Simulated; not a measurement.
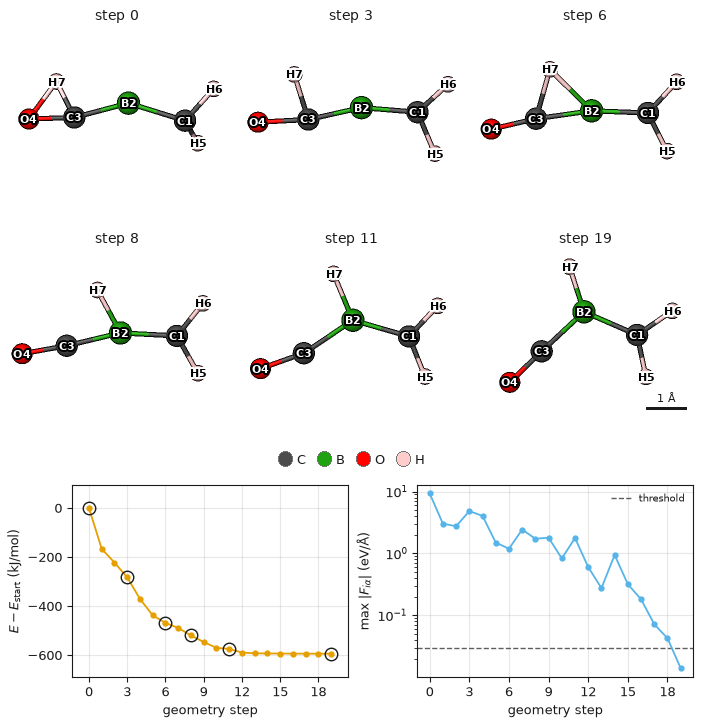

Frames of a relaxation of C2H3BO, marked on the history of the run. Style: ball-and-stick. Shown at a tilt.



Theory: RKS PBE-D4/def2-SVP.

Input file:
```yaml
crystal:
  periodic: [false, false, false]
  atoms:
    - {symbol: C, position_ang: [-0.410743, 0.770124, -0.549384]}
    - {symbol: B, position_ang: [-0.012184, -0.169460, 0.582684]}
    - {symbol: C, position_ang: [0.747285, -1.303782, 1.015581]}
    - {symbol: O, position_ang: [1.244726, -2.187192, 1.595675]}
    - {symbol: H, position_ang: [-0.988175, 0.152777, -1.256237]}
    - {symbol: H, position_ang: [-1.034116, 1.617319, -0.263308]}
    - {symbol: H, position_ang: [0.396034, -1.476087, 2.000738]}
basis:
  gaussian: {orbitals: def2-SVP}
hamiltonian: {xc: pbe, dispersion: d4}
relax: {f_tol: 0.03, max_steps: 250}
```

Launched with:
```bash
dft run in.yaml --threads 2 --pin off --events-out ev --progress --plain --max-ram 4352MiB
```

What happens along the run?

Over 19 geometry steps the energy falls by 593.7 kJ/mol. The largest force component goes from 9.3 to 0.014 eV/Å. The largest move after the best rigid fit is that of H7, 1.64 Å. By element the largest moves are H 1.64 Å, O 1.10 Å, C 0.56 Å, B 0.48 Å. Among the contacts that change: O4–H7 1.179 → 3.393 Å, C3–H7 1.060 → 2.321 Å, B2–H7 1.971 → 1.216 Å, B2–C3 1.432 → 1.504 Å. New bonds form, among them: B2–H7 (1.97 → 1.22 Å). Bonds break, among them: C3–H7 (1.06 → 2.32 Å), O4–H7 (1.18 → 3.39 Å). Bond angles that change, for instance: C1–B2–C3 148.4° → 113.0°, B2–C1–H5 105.6° → 124.4°, B2–C3–O4 167.2° → 178.8°. From step 0 to 3: H7 moves most (0.54 Å), energy −282.7 kJ/mol. From step 3 to 6: H7 moves most (0.57 Å), energy −185.6 kJ/mol. From step 6 to 8: H7 moves most (0.39 Å), energy −51.3 kJ/mol. From step 8 to 11: H7 moves most (0.43 Å), energy −54.6 kJ/mol. From step 11 to 19: O4 moves most (0.47 Å), energy −19.5 kJ/mol.

| step | E − E(0), kJ/mol | largest force component, eV/Å |
| --- | --- | --- |
| 0 | 0.00 | 9.3277 |
| 1 | -166.50 | 3.0299 |
| 2 | -222.40 | 2.7604 |
| 3 | -282.68 | 4.8425 |
| 4 | -370.48 | 4.0471 |
| 5 | -437.34 | 1.4990 |
| 6 | -468.31 | 1.1938 |
| 7 | -488.57 | 2.4344 |
| 8 | -519.58 | 1.7296 |
| 9 | -546.19 | 1.8008 |
| 10 | -570.00 | 0.8312 |
| 11 | -574.19 | 1.7784 |
| 12 | -589.18 | 0.6019 |
| 13 | -592.20 | 0.2754 |
| 14 | -592.88 | 0.9458 |
| 15 | -593.13 | 0.3181 |
| 16 | -593.55 | 0.1816 |
| 17 | -593.69 | 0.0718 |
| 18 | -593.71 | 0.0426 |
| 19 | -593.71 | 0.0140 |

Time and hardware: the run behind this (7 atoms in its input) took 20 s of wall time on 2 threads of Arm Neoverse V1. The host was shared with other jobs. The program was a development build.
